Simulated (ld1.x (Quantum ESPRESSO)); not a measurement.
# Pseudopotential generation for vanadium: ultrasoft, LDA (PW92)

Task: generate the file, and judge it by its errors in other configurations, its logarithmic derivatives, its ghosts and its cutoff.

Method: ld1.x (Quantum ESPRESSO) 7.5, LDA (PW92), scalar-relativistic.

**1. Settings**

Typed settings, in words:

* element: vanadium (V, Z = 23)
* type: ultrasoft
* frozen core: [Ne]
* valence charge: 13
* reference configuration: 3s2 3p6 3d3 4s0 4p0 (charge +2)
* partial waves: 3s (bound): rcut 1.40, rcutus 1.60 bohr; 4s (bound, empty): rcut 1.40, rcutus 1.60 bohr; 3p (bound): rcut 1.40, rcutus 1.65 bohr; 4p (bound, empty): rcut 1.40, rcutus 1.65 bohr; 3d (bound): rcut 1.10, rcutus 1.15 bohr; 3d channel at -0.8 Ry: rcut 1.10, rcutus 1.15 bohr
* local potential: all-electron potential smoothed inside 0.90 bohr (lloc = -1)
* core correction: not asked for
* augmentation charge: PSQ, inside the norm-conserving radii

The nodes and maxima of the atom's own shells, from an earlier all-electron run, set the scale for the radii.

All-electron outer shells of the reference configuration (LDA (PW92), scalar-relativistic, ld1.x):

```csv
shell,level (eV),outermost node (bohr),outermost maximum (bohr)
2p,-519.35,–,0.21
3s,-86.45,0.38,0.82
3p,-60.58,0.35,0.84
3d,-21.59,–,0.88
4s,-17.88,1.16,2.43
4p,-12.93,1.27,2.86
4f,-3.78,–,6.53
```

**2. Generation**

Contents of V.in:

```
 &input
   title='V', zed=23., rel=1, dft='PW', iswitch=3,
   config='[Ar] 3d3 4s0 4p0',
   nld=3, rlderiv=1.80, eminld=-8.0, emaxld=5.0, deld=0.04
 /
 &inputp
   pseudotype=3, tm=.true., lloc=-1, rcloc=0.90,
   nlcc=.false.,
   which_augfun='PSQ', rmatch_augfun_nc=.true.,
   file_pseudopw='V.UPF', file_wfcaegen='ae.wfc', file_wfcncgen='nc.wfc', file_beta='beta', file_chi='chi', file_wfcusgen='us.wfc'
 /
6
3S  1  0   2.00   0.00  1.40  1.60  0.0
4S  2  0   0.00   0.00  1.40  1.60  0.0
3P  2  1   6.00   0.00  1.40  1.65  0.0
4P  3  1   0.00   0.00  1.40  1.65  0.0
3D  3  2   3.00   0.00  1.10  1.15  0.0
3D  3  2   0.00  -0.80  1.10  1.15  0.0
 &test
   configts(1)='3s2 3p6 3d3 4s0 4p0'
 /
```

Run with:

```sh
$ ld1.x < V.in > V.out
```

Output in V.out (without the banner and most projector matrices):

```text
     Program LD1 v.7.5
     --------------------------- All-electron run ----------------------------

     V
     scalar relativistic calculation

     atomic number is 23.00
     dft =PW   lsd =0 sic =0 latt =0  beta=0.20 tr2=1.0E-14
     Exchange-correlation= PW
                           (   1   4   0   0   0   0   0)
     mesh =1181 r(mesh) = 100.93793 a.u. xmin = -7.00 dx = 0.01250
     1 Ry =  13.60569312 eV, c = 137.03599908

     n l     nl                  e(Ry)          e(Ha)          e(eV)
     1 0     1S 1( 2.00)      -394.5438      -197.2719     -5368.0421
     2 0     2S 1( 2.00)       -45.3907       -22.6953      -617.5713
     2 1     2P 1( 6.00)       -38.1718       -19.0859      -519.3533
     3 0     3S 1( 2.00)        -6.3542        -3.1771       -86.4537
     3 1     3P 1( 6.00)        -4.4522        -2.2261       -60.5754
     3 2     3D 1( 3.00)        -1.5866        -0.7933       -21.5867
     4 0     4S 1( 0.00)        -1.3145        -0.6572       -17.8841
     4 1     4P 1( 0.00)        -0.9506        -0.4753       -12.9341

     final scf error:  4.0E-15 reached in  30 iterations

     Etot =   -1892.470887 Ry,    -946.235444 Ha,  -25748.378139 eV

     Ekin =    1909.044158 Ry,     954.522079 Ha,   25973.868975 eV
     Encl =   -4483.042922 Ry,   -2241.521461 Ha,  -60994.906250 eV
     Eh   =     767.057932 Ry,     383.528966 Ha,   10436.354831 eV
     Exc  =     -85.530056 Ry,     -42.765028 Ha,   -1163.695695 eV

     normalization and overlap integrals

     s(1S/1S) =  1.000000  <r> =   0.0666  <r2> =    0.0060  r(max) =   0.0435
     s(2S/2S) =  1.000000  <r> =   0.3091  <r2> =    0.1129  r(max) =   0.2565
     s(2P/2P) =  1.000000  <r> =   0.2744  <r2> =    0.0928  r(max) =   0.2074
     s(3S/3S) =  1.000000  <r> =   0.9505  <r2> =    1.0431  r(max) =   0.8204
     s(3P/3P) =  1.000000  <r> =   1.0163  <r2> =    1.2174  r(max) =   0.8411
     s(3D/3D) =  1.000000  <r> =   1.3169  <r2> =    2.2214  r(max) =   0.8843
     s(4S/4S) =  1.000000  <r> =   2.7679  <r2> =    8.6651  r(max) =   2.4339
     s(4P/4P) =  1.000000  <r> =   3.2638  <r2> =   12.1053  r(max) =   2.8634

     ------------------------ End of All-electron run ------------------------

     --------------------- Generating US pseudopotential ---------------------

      Generating local potential from pseudized AE potential:
      Matching radius rcloc =   0.9000

      Local pseudo, rcloc= 0.895 Estimated cut-off energy=    29.88 Ry
      Wfc-us  3S rcutus= 1.591  Estimated cut-off energy=    21.43 Ry
      Wfc-us  4S rcutus= 1.591  Estimated cut-off energy=    44.18 Ry
      Wfc-us  3P rcutus= 1.632  Estimated cut-off energy=    31.52 Ry
      Wfc-us  4P rcutus= 1.632  Estimated cut-off energy=    59.27 Ry
      Wfc-us  3D rcutus= 1.150  Estimated cut-off energy=    85.21 Ry
      Wfc-us  3D rcutus= 1.150  Estimated cut-off energy=    87.83 Ry

     Q pseudized with Bessel functions
     Expected ecutrho=     359.0743 due to l1=  2   l2=  2

     ------------------- End of pseudopotential generation -------------------

     [... the all-electron block is printed once more ...]


     Computing logarithmic derivative in   1.79190
     Computing logarithmic derivative in   1.79190
     Computing the partial wave expansion
     R is outside the sphere for l=    0 j= 0.00
     R is outside the sphere for l=    0 j= 0.00
     R is outside the sphere for l=    1 j= 0.00
     R is outside the sphere for l=    1 j= 0.00
     R is outside the sphere for l=    2 j= 0.00
     R is outside the sphere for l=    2 j= 0.00

     ---------------------- Testing the pseudopotential ----------------------

     V
     scalar relativistic calculation

     atomic number is 23.00   valence charge is 13.00
     dft =PW   lsd =0 sic =0 latt =0  beta=0.20 tr2=1.0E-14
     mesh =1181 r(mesh) = 100.93793 xmin = -7.00 dx = 0.01250

     n l     nl             e AE (Ry)        e PS (Ry)    De AE-PS (Ry)
     1 0     3S   1( 2.00)       -6.35423       -6.35423       -0.00000
     2 1     3P   1( 6.00)       -4.45221       -4.45221       -0.00000
     3 2     3D   1( 3.00)       -1.58660       -1.58659       -0.00000
     2 0     4S   1( 0.00)       -1.31446       -1.31446       -0.00000
     3 1     4P   1( 0.00)       -0.95064       -0.95063       -0.00001

     eps = 9.9E-17  iter =  4

     Etot =   -1892.470887 Ry,    -946.235444 Ha,  -25748.378139 eV
     Etotps =  -139.923810 Ry,     -69.961905 Ha,   -1903.760423 eV

     Ekin =      47.689080 Ry,      23.844540 Ha,     648.842990 eV
     Encl =    -304.401567 Ry,    -152.200783 Ha,   -4141.594302 eV
     Ehrt =     100.567951 Ry,      50.283975 Ha,    1368.296676 eV
     Ecxc =     -15.399087 Ry,      -7.699544 Ha,    -209.515254 eV
     Epseu=      31.619813 Ry,      15.809906 Ha,     430.209468 eV

     ---------------------- End of pseudopotential test ----------------------
```

It took 2.8 s on 1 thread, shared host. This counts the later configuration tests of the new file too.

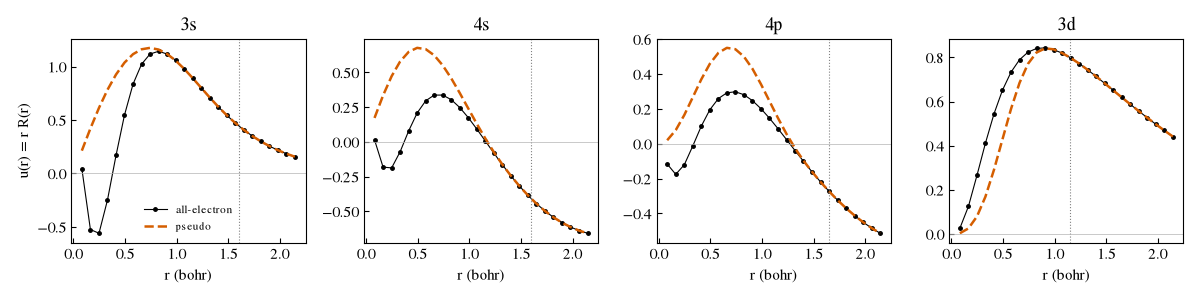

All-electron and pseudo partial waves (3s, 4s, 4p, 3d), with the matching radii dotted. The curves join 26 sampled radii, too few to resolve the innermost nodes.

**3. Testing the new file in other configurations**

Contents of V.test.in:

```
 &input
   title='V', zed=23., rel=1, dft='PW', iswitch=2,
   config='[Ar] 3d3 4s0 4p0'
 /
 &test
   file_pseudo='V.UPF', nconf=10,
   configts(1)='3s2 3p6 3d3 4s0 4p0',
   configts(2)='3s2 3p6 3d3 4s2 4p0',
   configts(3)='3s2 3p6 3d3 4s1 4p0',
   configts(4)='3s2 3p6 3d2 4s0 4p0',
   configts(5)='3s2 3p6 3d1 4s0 4p0',
   configts(6)='3s2 3p6 3d3 4s1 4p1',
   configts(7)='3s2 3p6 3d2 4s2 4p1',
   configts(8)='3s2 3p6 3d4 4s0 4p0',
   configts(9)='3s2 3p6 3d3 4s0 4p0', lsdts(9)=1,
   configts(10)='3s2 3p6 3d3 4s2 4p0', lsdts(10)=1
 /
```

Run with:

```sh
$ ld1.x < V.test.in > V.test.out
```

V.test.out, the pseudopotential blocks:

```text
     ---------------------- Testing the pseudopotential ----------------------

     V
     scalar relativistic calculation

     atomic number is 23.00   valence charge is 13.00
     dft =PW   lsd =0 sic =0 latt =0  beta=0.20 tr2=1.0E-14
     mesh =1181 r(mesh) = 100.93793 xmin = -7.00 dx = 0.01250

     n l     nl             e AE (Ry)        e PS (Ry)    De AE-PS (Ry)
     1 0     3S   1( 2.00)       -6.35423       -6.35423       -0.00000
     2 1     3P   1( 6.00)       -4.45221       -4.45221       -0.00000
     3 2     3D   1( 3.00)       -1.58660       -1.58659       -0.00000
     2 0     4S   1( 0.00)       -1.31446       -1.31446       -0.00000
     3 1     4P   1( 0.00)       -0.95064       -0.95063       -0.00001

     eps = 9.9E-17  iter =  4

     Etot =   -1892.470887 Ry,    -946.235444 Ha,  -25748.378139 eV
     Etotps =  -139.923810 Ry,     -69.961905 Ha,   -1903.760423 eV

     Ekin =      47.689080 Ry,      23.844540 Ha,     648.842990 eV
     Encl =    -304.401567 Ry,    -152.200783 Ha,   -4141.594302 eV
     Ehrt =     100.567951 Ry,      50.283975 Ha,    1368.296676 eV
     Ecxc =     -15.399087 Ry,      -7.699544 Ha,    -209.515254 eV
     Epseu=      31.619813 Ry,      15.809906 Ha,     430.209468 eV

     ---------------------- End of pseudopotential test ----------------------

     ---------------------- Testing the pseudopotential ----------------------

     V
     scalar relativistic calculation

     atomic number is 23.00   valence charge is 13.00
     dft =PW   lsd =0 sic =0 latt =0  beta=0.20 tr2=1.0E-14
     mesh =1181 r(mesh) = 100.93793 xmin = -7.00 dx = 0.01250

     n l     nl             e AE (Ry)        e PS (Ry)    De AE-PS (Ry)
     1 0     3S   1( 2.00)       -5.13256       -5.13145       -0.00111
     2 1     3P   1( 6.00)       -3.23093       -3.23010       -0.00083
     3 2     3D   1( 3.00)       -0.39554       -0.39449       -0.00105
     2 0     4S   1( 2.00)       -0.35620       -0.35636        0.00016
     3 1     4P   1( 0.00)       -0.11216       -0.11230        0.00014

     eps = 3.4E-15  iter = 10

     Etot =   -1894.122584 Ry,    -947.061292 Ha,  -25770.850618 eV
     Etotps =  -141.575813 Ry,     -70.787907 Ha,   -1926.237068 eV
     dEtot_ae =      -1.651697 Ry
     dEtot_ps =      -1.652003 Ry,   Delta E=       0.000306 Ry

     Ekin =      49.486550 Ry,      24.743275 Ha,     673.298812 eV
     Encl =    -320.311671 Ry,    -160.155836 Ha,   -4358.062303 eV
     Ehrt =     115.067886 Ry,      57.533943 Ha,    1565.578342 eV
     Ecxc =     -16.087144 Ry,      -8.043572 Ha,    -218.876744 eV
     Epseu=      30.268566 Ry,      15.134283 Ha,     411.824824 eV

     ---------------------- End of pseudopotential test ----------------------

     ---------------------- Testing the pseudopotential ----------------------

     V
     scalar relativistic calculation

     atomic number is 23.00   valence charge is 13.00
     dft =PW   lsd =0 sic =0 latt =0  beta=0.20 tr2=1.0E-14
     mesh =1181 r(mesh) = 100.93793 xmin = -7.00 dx = 0.01250

     n l     nl             e AE (Ry)        e PS (Ry)    De AE-PS (Ry)
     1 0     3S   1( 2.00)       -5.69700       -5.69616       -0.00084
     2 1     3P   1( 6.00)       -3.79568       -3.79527       -0.00041
     3 2     3D   1( 3.00)       -0.94944       -0.94870       -0.00075
     2 0     4S   1( 1.00)       -0.82016       -0.82025        0.00010
     3 1     4P   1( 0.00)       -0.51546       -0.51563        0.00017

     eps = 5.7E-15  iter = 12

     Etot =   -1893.539440 Ry,    -946.769720 Ha,  -25762.916537 eV
     Etotps =  -140.992486 Ry,     -70.496243 Ha,   -1918.300492 eV
     dEtot_ae =      -1.068553 Ry
     dEtot_ps =      -1.068675 Ry,   Delta E=       0.000123 Ry

     Ekin =      48.876112 Ry,      24.438056 Ha,     664.993375 eV
     Encl =    -313.007802 Ry,    -156.503901 Ha,   -4258.688093 eV
     Ehrt =     108.091594 Ry,      54.045797 Ha,    1470.661061 eV
     Ecxc =     -15.745532 Ry,      -7.872766 Ha,    -214.228879 eV
     Epseu=      30.793142 Ry,      15.396571 Ha,     418.962044 eV

     ---------------------- End of pseudopotential test ----------------------

     ---------------------- Testing the pseudopotential ----------------------

     V
     scalar relativistic calculation

     atomic number is 23.00   valence charge is 13.00
     dft =PW   lsd =0 sic =0 latt =0  beta=0.20 tr2=1.0E-14
     mesh =1181 r(mesh) = 100.93793 xmin = -7.00 dx = 0.01250

     n l     nl             e AE (Ry)        e PS (Ry)    De AE-PS (Ry)
     1 0     3S   1( 2.00)       -7.60338       -7.59841       -0.00497
     2 1     3P   1( 6.00)       -5.67949       -5.66747       -0.01202  !
     3 2     3D   1( 2.00)       -2.73547       -2.72904       -0.00643  !
     2 0     4S   1( 0.00)       -2.03416       -2.03720        0.00304
     3 1     4P   1( 0.00)       -1.59176       -1.58958       -0.00218

     eps = 5.1E-15  iter = 15

     Etot =   -1890.327493 Ry,    -945.163747 Ha,  -25719.215772 eV
     Etotps =  -137.783070 Ry,     -68.891535 Ha,   -1874.634168 eV
     dEtot_ae =       2.143394 Ry
     dEtot_ps =       2.140740 Ry,   Delta E=       0.002654 Ry

     Ekin =      45.704701 Ry,      22.852350 Ha,     621.844132 eV
     Encl =    -286.692420 Ry,    -143.346210 Ha,   -3900.649088 eV
     Ehrt =      87.611988 Ry,      43.805994 Ha,    1192.021816 eV
     Ecxc =     -14.317795 Ry,      -7.158898 Ha,    -194.803528 eV
     Epseu=      29.910457 Ry,      14.955229 Ha,     406.952500 eV

     ---------------------- End of pseudopotential test ----------------------

     ---------------------- Testing the pseudopotential ----------------------

     V
     scalar relativistic calculation

     atomic number is 23.00   valence charge is 13.00
     dft =PW   lsd =0 sic =0 latt =0  beta=0.20 tr2=1.0E-14
     mesh =1181 r(mesh) = 100.93793 xmin = -7.00 dx = 0.01250

     n l     nl             e AE (Ry)        e PS (Ry)    De AE-PS (Ry)
     1 0     3S   1( 2.00)       -9.03346       -9.01896       -0.01450  !
     2 1     3P   1( 6.00)       -7.08334       -7.05251       -0.03082  !
     3 2     3D   1( 1.00)       -4.07591       -4.05657       -0.01934  !
     2 0     4S   1( 0.00)       -2.85288       -2.86915        0.01627  !
     3 1     4P   1( 0.00)       -2.34041       -2.33116       -0.00926  !

     eps = 3.8E-15  iter = 14

     Etot =   -1886.936356 Ry,    -943.468178 Ha,  -25673.077008 eV
     Etotps =  -134.404314 Ry,     -67.202157 Ha,   -1828.663851 eV
     dEtot_ae =       5.534531 Ry
     dEtot_ps =       5.519496 Ry,   Delta E=       0.015035 Ry

     Ekin =      43.723229 Ry,      21.861614 Ha,     594.884830 eV
     Encl =    -265.560080 Ry,    -132.780040 Ha,   -3613.128950 eV
     Ehrt =      74.082948 Ry,      37.041474 Ha,    1007.949856 eV
     Ecxc =     -13.038174 Ry,      -6.519087 Ha,    -177.393392 eV
     Epseu=      26.387763 Ry,      13.193882 Ha,     359.023806 eV

     ---------------------- End of pseudopotential test ----------------------

     ---------------------- Testing the pseudopotential ----------------------

     V
     scalar relativistic calculation

     atomic number is 23.00   valence charge is 13.00
     dft =PW   lsd =0 sic =0 latt =0  beta=0.20 tr2=1.0E-14
     mesh =1181 r(mesh) = 100.93793 xmin = -7.00 dx = 0.01250

     n l     nl             e AE (Ry)        e PS (Ry)    De AE-PS (Ry)
     1 0     3S   1( 2.00)       -5.23701       -5.23715        0.00014
     2 1     3P   1( 6.00)       -3.33531       -3.33457       -0.00074
     3 2     3D   1( 3.00)       -0.49376       -0.49331       -0.00045
     2 0     4S   1( 1.00)       -0.41863       -0.41879        0.00016
     3 1     4P   1( 1.00)       -0.16141       -0.16143        0.00002

     eps = 4.0E-15  iter = 14

     Etot =   -1893.872225 Ry,    -946.936113 Ha,  -25767.444308 eV
     Etotps =  -141.325376 Ry,     -70.662688 Ha,   -1922.829690 eV
     dEtot_ae =      -1.401338 Ry
     dEtot_ps =      -1.401565 Ry,   Delta E=       0.000228 Ry

     Ekin =      49.604192 Ry,      24.802096 Ha,     674.899412 eV
     Encl =    -318.761437 Ry,    -159.380719 Ha,   -4336.970293 eV
     Ehrt =     113.791993 Ry,      56.895996 Ha,    1548.218936 eV
     Ecxc =     -16.009739 Ry,      -8.004870 Ha,    -217.823597 eV
     Epseu=      30.049616 Ry,      15.024808 Ha,     408.845851 eV

     ---------------------- End of pseudopotential test ----------------------

     ---------------------- Testing the pseudopotential ----------------------

     V
     scalar relativistic calculation

     atomic number is 23.00   valence charge is 13.00
     dft =PW   lsd =0 sic =0 latt =0  beta=0.20 tr2=1.0E-14
     mesh =1181 r(mesh) = 100.93793 xmin = -7.00 dx = 0.01250

     n l     nl             e AE (Ry)        e PS (Ry)    De AE-PS (Ry)
     1 0     3S   1( 2.00)       -5.61876       -5.61197       -0.00680  !
     2 1     3P   1( 6.00)       -3.70074       -3.68935       -0.01138  !
     3 2     3D   1( 2.00)       -0.79819       -0.79043       -0.00776  !
     2 0     4S   1( 2.00)       -0.49169       -0.49251        0.00082
     3 1     4P   1( 1.00)       -0.19675       -0.19617       -0.00058

     eps = 8.7E-15  iter = 17

     Etot =   -1893.687583 Ry,    -946.843791 Ha,  -25764.932125 eV
     Etotps =  -141.144597 Ry,     -70.572299 Ha,   -1920.370077 eV
     dEtot_ae =      -1.216696 Ry
     dEtot_ps =      -1.220787 Ry,   Delta E=       0.004092 Ry

     Ekin =      49.955047 Ry,      24.977523 Ha,     679.673035 eV
     Encl =    -312.918519 Ry,    -156.459259 Ha,   -4257.473340 eV
     Ehrt =     109.878942 Ry,      54.939471 Ha,    1494.979171 eV
     Ecxc =     -15.534605 Ry,      -7.767303 Ha,    -211.359075 eV
     Epseu=      27.474538 Ry,      13.737269 Ha,     373.810132 eV

     ---------------------- End of pseudopotential test ----------------------

     ---------------------- Testing the pseudopotential ----------------------

     V
     scalar relativistic calculation

     atomic number is 23.00   valence charge is 13.00
     dft =PW   lsd =0 sic =0 latt =0  beta=0.20 tr2=1.0E-14
     mesh =1181 r(mesh) = 100.93793 xmin = -7.00 dx = 0.01250

     n l     nl             e AE (Ry)        e PS (Ry)    De AE-PS (Ry)
     1 0     3S   1( 2.00)       -5.35575       -5.35587        0.00012
     2 1     3P   1( 6.00)       -3.46724       -3.47035        0.00311
     3 2     3D   1( 4.00)       -0.68050       -0.68115        0.00065
     2 0     4S   1( 0.00)       -0.71400       -0.71326       -0.00074
     3 1     4P   1( 0.00)       -0.43557       -0.43547       -0.00010

     eps = 2.8E-15  iter = 12

     Etot =   -1893.581288 Ry,    -946.790644 Ha,  -25763.485913 eV
     Etotps =  -141.034833 Ry,     -70.517416 Ha,   -1918.876651 eV
     dEtot_ae =      -1.110401 Ry
     dEtot_ps =      -1.111022 Ry,   Delta E=       0.000621 Ry

     Ekin =      49.125536 Ry,      24.562768 Ha,     668.386971 eV
     Encl =    -318.028043 Ry,    -159.014021 Ha,   -4326.991957 eV
     Ehrt =     111.847951 Ry,      55.923975 Ha,    1521.768893 eV
     Ecxc =     -16.193979 Ry,      -8.096989 Ha,    -220.330307 eV
     Epseu=      32.213702 Ry,      16.106851 Ha,     438.289748 eV

     ---------------------- End of pseudopotential test ----------------------
```

2 tests gave no usable energy difference; the test run stopped with "negative rho".

Excitation and ionisation energies from 3s2 3p6 3d3 4s0 4p0, with the error of the potential.

| valence configuration | charge | ΔE all-electron (eV) | error AE − PS (meV) |
| --- | --- | --- | --- |
| 3s2 3p6 3d3 4s2 4p0 | 0 | -22.472 | +4.2 |
| 3s2 3p6 3d3 4s1 4p0 | +1 | -14.538 | +1.7 |
| 3s2 3p6 3d2 4s0 4p0 | +3 | 29.162 | +36 |
| 3s2 3p6 3d1 4s0 4p0 | +4 | 75.301 | +205 |
| 3s2 3p6 3d3 4s1 4p1 | 0 | -19.066 | +3.1 |
| 3s2 3p6 3d2 4s2 4p1 | 0 | -16.554 | +56 |
| 3s2 3p6 3d4 4s0 4p0 | +1 | -15.108 | +8.4 |

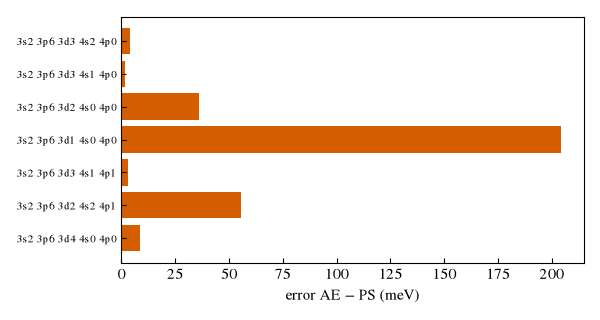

Error of the potential in each test configuration.

**4. Logarithmic derivatives**

Taken from the files of the generation run. The phase is arctan(r·u′/u) with u = r·R, unwrapped, with energies in Ry. A pole is an energy at which the radial function vanishes at the test radius. The pseudo phase is shifted by a multiple of π to meet the all-electron one at the reference energy. Levels narrower than the energy grid can be missing from the poles. Left out: p, where the overlap operator is not positive , so their phases aren't trusted. The last column is the largest difference on the grid between −1 and +1 Ry.

```tsv
channel	radius (bohr)	reference (Ry)	poles AE	poles PS	window around the reference with phases within 0.05 rad (Ry)	largest difference near zero (rad)
s	1.79	-1.31	-5.93	-5.93	the whole range	0.010
d	1.79	-1.59	-0.59	-0.59	the whole range	0.000
```

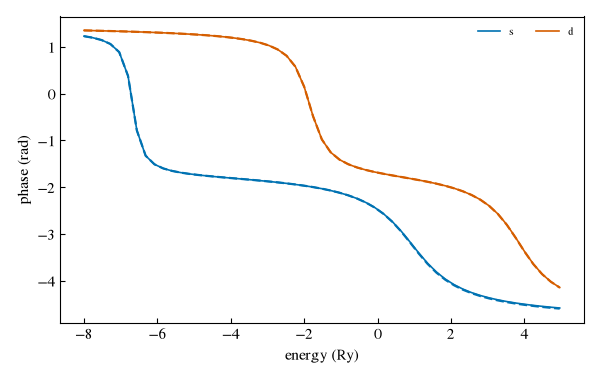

Phases by channel: all-electron solid, pseudo dashed.

**5. Cutoff and ghost test in a Bessel basis**

This step uses the generator's waves and projectors in a separate script. Basis: spherical Bessel functions vanishing at 20 bohr, q² up to the cutoff; potential fixed at the reference.

No cutoffs are read. The overlap operator is not positive in p (lowest eigenvalue -0.498), so the test is not defined there. The ghost test is not conclusive.

**6. Results**

| quantity | value |
| --- | --- |
| cutoffs | not determined |
| bound ghosts | not determined |
| largest test error (AE − PS) | +205 meV, for 3s2 3p6 3d1 4s0 4p0 (2 tests unsolved) |
| largest phase difference near zero energy, channels read | 0.010 rad |
| lowest eigenvalue of the overlap (Bessel basis) | -0.498 (p) |
| density cutoff estimated by the generator | 359 Ry |

The overlap operator is not positive definite in p, so a plane-wave run would break down once the basis is large enough. By total energies transferability is fair for so large an energy: the largest error is 205 meV on 75.3 eV, for 3s2 3p6 3d1 4s0 4p0. That test lies far up in energy; among those under 40 eV, nearer to bonding, the largest error is 56 meV. The test run broke off, so later configurations gave nothing; the verdict rests on few tests. No cutoffs are read. Ghosts could not be judged. Near zero energy the phases of the channels with partial waves that could be evaluated agree within 0.010 rad. All of this concerns the isolated atom, not yet a solid.
